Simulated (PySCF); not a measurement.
## Electronic structure of C₅H₆NOS₂ (doublet) in real space

The calculation's input:

```
{"job": {"kind": "epr", "basis": "pcH-1"}, "charge": 0, "multiplicity": 2}
N     -0.759413     2.041144    -2.449474
C     -0.633423     1.463129    -1.471134
C     -0.474240     0.701123    -0.262884
C     -1.468361    -0.518811    -0.223787
O     -1.465009    -1.106402     0.973047
C      0.959387     0.167429    -0.133420
C      1.096365    -0.937534     0.902560
S      2.145842    -0.103041     2.101763
S      2.051897     1.410681     0.689212
H     -0.714591     1.332594     0.600335
H     -2.471649    -0.102713    -0.430260
H     -1.218872    -1.206715    -1.056698
H      1.363030    -0.090581    -1.114635
H      1.536862    -1.867624     0.551509
H      0.047759    -1.174690     1.301951
```

Launched as:

```sh
OMP_NUM_THREADS=1 python probes_run.py task.json out
```

Geometry: GFN2-xTB.

Method: UKS B3LYP, pcH-1 on C H N O S, non-relativistic, mean-field spin-orbit, GIAO (PySCF 2.14.0, density-fitted response routines).

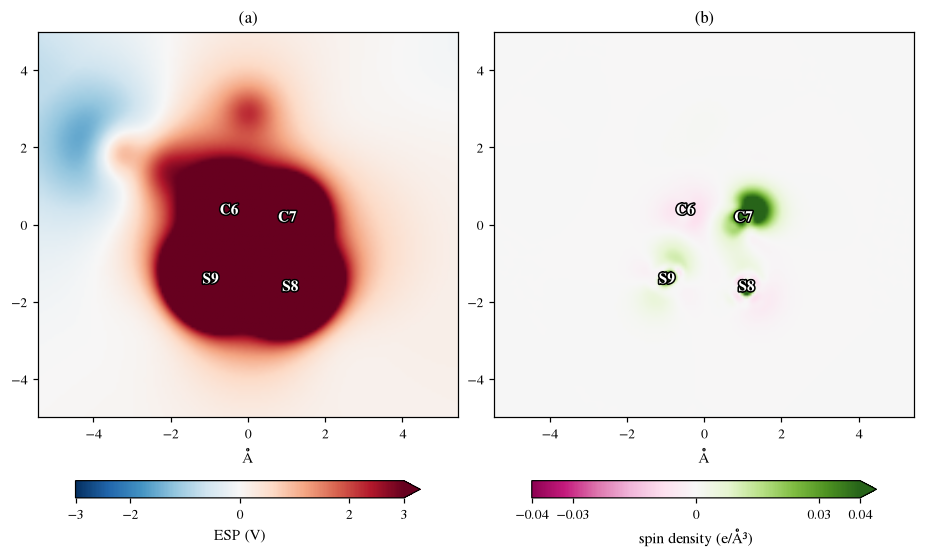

Figure 1. (a) molecular electrostatic potential; (b) spin density on the plane of atoms C7, S8 and S9.

**Describe what can be read from this map.**

- The section cuts through C and S sites.
- The unpaired spin (1 electron) lies mostly on O5 (about 0.5), S8 (about 0.1), C7 (about 0.1) and S9 (about 0.1), in electrons by Hirshfeld's partition.
- In this plane, outside the dense part of the molecule, the potential is most negative (−1.5 V) near N1, which lies off the plane.

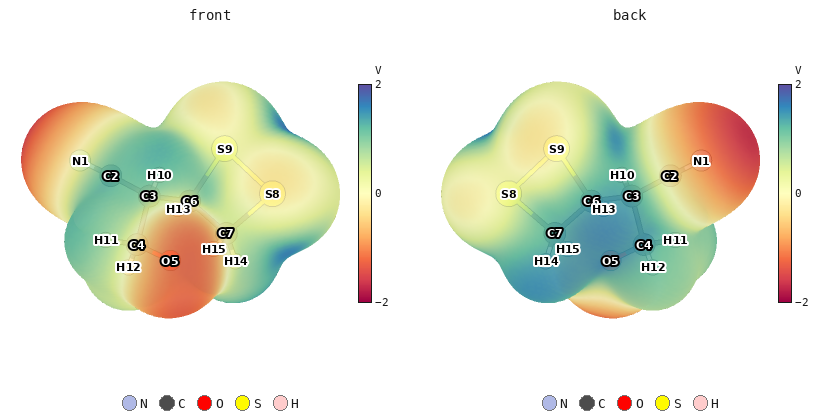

Figure 2. The molecular electrostatic potential painted on the density surface at 0.002 e/bohr³, seen from the front and from behind; red is negative and blue positive.

**Where is the surface potential most negative and most positive?**

The most negative region (about −1.7 V) lies over N1, the most positive (about +1.6 V) over S8 and S9. N1 is a likely acceptor of a hydrogen bond.

Run time: the PySCF run behind this (15 atoms in its input) needed 2.5 min (wall time) on one thread of Arm Neoverse V1, with a peak memory of 1.1 GiB. The host was shared with other jobs, which can slow a run.
